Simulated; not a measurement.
B$_{2}$H$_{2}$O (SMILES B1BO1)

```
atom    x (Å)    y (Å)    z (Å)
   B  -0.7562  -0.0993  -0.4392
   B  -1.6233   1.2074  -0.4507
   O  -2.1230  -0.0672  -0.6776
   H  -0.0350  -1.0375  -0.4135
   H  -2.2076   2.2367  -0.4424
```

Geometry: r2SCAN-D4/def2-TZVP.

Level of theory: isolated molecule in a Gaussian basis; Kohn-Sham density functional theory, functional PBE0.

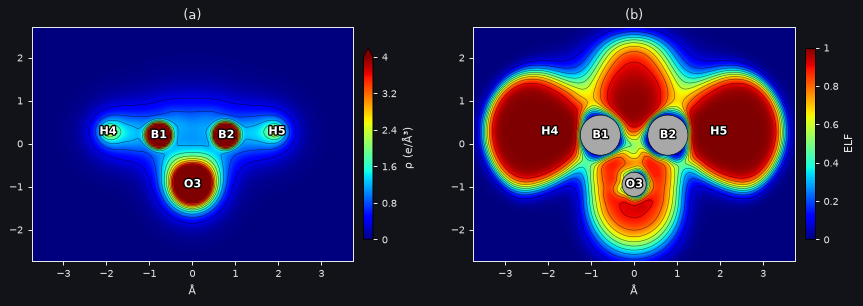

Figure 1. (a) electron density; (b) ELF on the molecular plane. Grey discs cover the atomic cores in the ELF map.

**Interpret the plot.**

- The section cuts through B, O and H sites.
- B–O (1.39 Å): ρ at the midpoint is about 2 e/Å³; the ELF peaks at about 0.85 between the atoms, as expected for a polar covalent bond.
- B–B (1.57 Å): the density is about 1.1 e/Å³ at the midpoint; the ELF peaks at about 0.70 between the atoms.
- B–H (1.18 Å): the density is about 1.3 e/Å³ at the midpoint; the ELF climbs to about 1 towards the hydrogen, as it does in any bond to H; a covalent bond by its length.
- The ELF also peaks beside O3, away from the bonds: lone-pair regions.

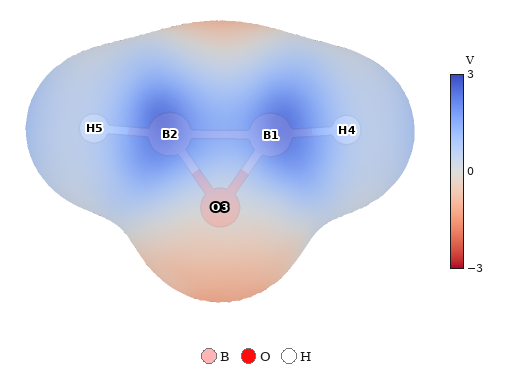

Figure 2. The molecular electrostatic potential painted on the density surface at 0.004 e/bohr³, seen across its widest extent; red is negative and blue positive.

**Where is the surface potential most negative and most positive?**

The most negative region (about −1.1 V, or −25 kcal/mol for a unit charge) lies over O3, the most positive (about +2.3 V, or +53 kcal/mol for a unit charge) over B1 and B2. O3 is a likely acceptor of a hydrogen bond.

**What dipole moment does the calculation give?**

Its dipole moment is 0.40 D.

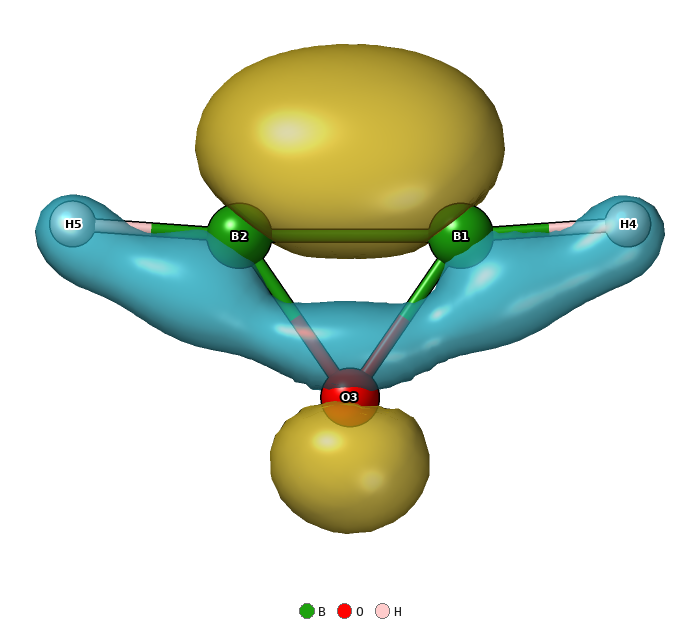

Figure 3. The HOMO at ±0.2 Å⁻³ᐟ² (yellow and cyan are the two phases), seen across its widest extent.

**Where does this orbital lie, and at what energy?**

By Hirshfeld shares it lies mainly on B1 (about 35 %), B2 (about 35 %) and O3 (about 20 %); it is symmetric in the molecular plane (an in-plane orbital: σ, lone-pair or in-plane π type). Its energy is −7.57 eV.

The run behind this (5 atoms in its input) took 1.5 s of wall time on 2 threads of Arm Neoverse V1. Command: `dft run input.yaml --threads 2 --pin off --max-ram 4350MiB --events-out events.jsonl --progress --plain --runs-dir runs`. The host was shared, and the program was a development build.
